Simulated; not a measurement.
# LiCl in SrO: predicting the transmission of holes through a thicker layer

**Method.** Plane waves with PAW datasets, LDA. A layer of LiCl (rock salt 001) is set into SrO (rock salt 001), which serves as both leads, on a net of side 3.642 Å (strains of −0.9 and 0.0 % against typed lattice constants near PBE's; against this functional's own they differ, even in sign), with spacings from relaxations of each crystal; the joins are as laid, not relaxed. T is the transmission of one spin for holes 0.15 eV into the lead's valence band (from the first grid energy with a channel), at the zone centre across the current, summed over the channels open there; d is the cell's length less the lead's stretch. The valence offset, layer less lead, is −2.51 eV between the band edges, whatever their valley.

Runs in hand:

```tsv
stack (planes)	d (Å)	T
SrO 7 / LiCl 2	4.90	0.0187
SrO 7 / LiCl 3	7.33	1.47e−3
SrO 7 / LiCl 5	12.19	9.27e−6
```

**Question.** A further stack, SrO 7 / LiCl 6, has d = 14.62 Å. Fit T ∝ exp(−βd) to the rows shown and predict its T.

**Worked fit.** Take y = ln T: −3.98, −6.52 and −11.59. The means are d = 8.14 Å and y = −7.36; Σ(Δd Δy) = −28.76 and Σ(Δd)² = 27.56, so the slope is −1.044 Å⁻¹ (β = 1.044 Å⁻¹). At d = 14.62 Å, y = −7.36 − 1.044 × 6.48 = −14.13, or T = 7.33e−7.

**The withheld run.** The run gave T = 7.35e−7. The prediction is 0.998 times that, a miss under 10 %.

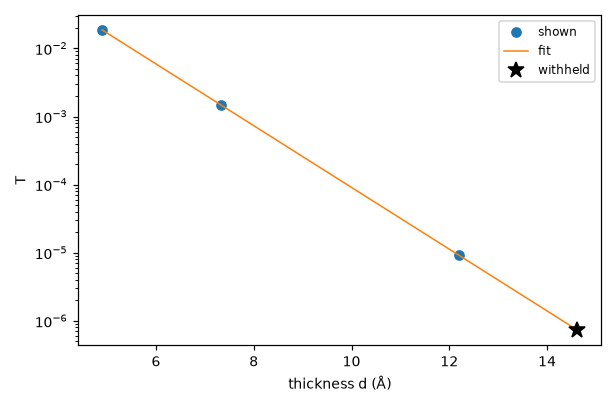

Fit and withheld run.

Caveats: The energy is tied to a grid of 0.08 eV, and to each cell's own Fermi level, so its depth in the band drifts by up to a step between stacks, which bends ln T. Semilocal functionals make gaps too small, often by an eV or more, which enters masses, offsets and β. No spin-orbit coupling. Series are chosen for lead steps under 40 meV (30 for wells), a barrier that blocks and a steady trend in the rows shown; the data set holds 236 series of this kind, and not all pass.

Measured cost of this study's runs, whether or not they are used above (LDA), all on 4 threads of Arm Neoverse V1, shared host:

| run | formula | atoms | k-mesh | cutoff | runs | wall time |
| --- | --- | --- | --- | --- | --- | --- |
| cell relaxation | LiCl | 4 | 6×6×6 | 420 eV | 1 | 2.4 s |
| SCF and bands | LiCl | 4 | 8×8×6 | 420 eV | 1 | 1.9 s |
| cell relaxation | SrO | 4 | 6×6×6 | 420 eV | 1 | 4.8 s |
| SCF and bands | SrO | 4 | 8×8×6 | 420 eV | 1 | 2.9 s |
| SCF and transmission | Sr7Li2Cl2O7 | 18 | 8×8×1 | 420 eV | 1 | 15 s |
| SCF and transmission | Sr7Li3Cl3O7 | 20 | 8×8×1 | 420 eV | 1 | 14 s |
| SCF and transmission | Sr7Li5Cl5O7 | 24 | 8×8×1 | 420 eV | 1 | 19 s |
| SCF, transmission and DOS | Sr7Li6Cl6O7 | 26 | 8×8×1 | 420 eV | 2 | 27 to 31 s each |
| align-bands (post-processing) | Sr7Li6Cl6O7 | 26 | – | – | 1 | 0.09 s |
| relaxation of atoms | Sr7Li6Cl6O7 | 26 | 8×8×1 | 420 eV | 1 | 76 s |

[Logs are printed without paths, hosts, clocks, repeated set-up lines and the standing remarks that a program may print on its own settings, such as how far it seeks lower states.]
